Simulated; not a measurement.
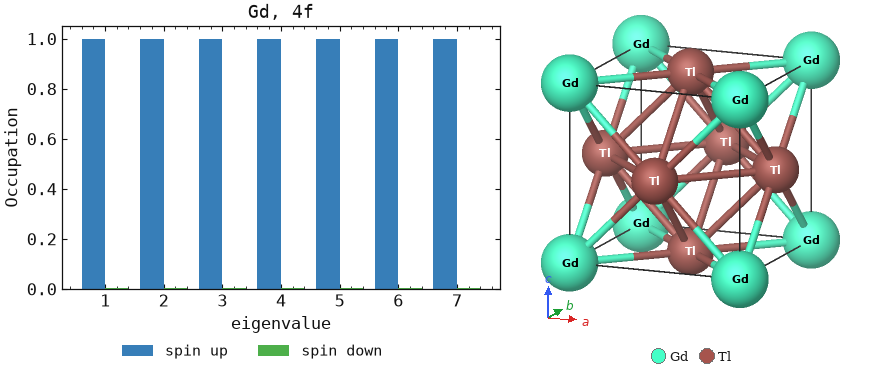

Eigenvalues of the local occupation matrix of the f shell (Löwdin-orthogonalised atomic projectors). The structure is drawn too.

The material is GdTl3, space group Pm-3m, 4 atoms in the cell, AuCu3 type; a = 4.69 Å, b = 4.69 Å, c = 4.69 Å, α = 90.00°, β = 90.00°, γ = 90.00°.

DFT PBE+U, scalar-relativistic, plane waves, PAW, Ueff = 6 eV on Gd f, spin-polarised, 6×6×6 k mesh, 420 eV cutoff.

Question: What configuration do these occupations show?

Answer: Counting eigenvalues over 0.6 as filled, Gd has 7 filled f states (f⁷), 7 up and 0 down; the eigenvalues sum to 7.0.

Spin-orbit coupling is left out, which matters for Tl and Gd. Open shells can settle in several states, and this one need not be the lowest.

Run time: the PBE+U single point behind this (4 atoms in its input) took 3.8 s of wall time on 4 threads of Arm Neoverse V1, with a peak memory of 0.56 GiB. The host was shared with other jobs. The program was a development build.
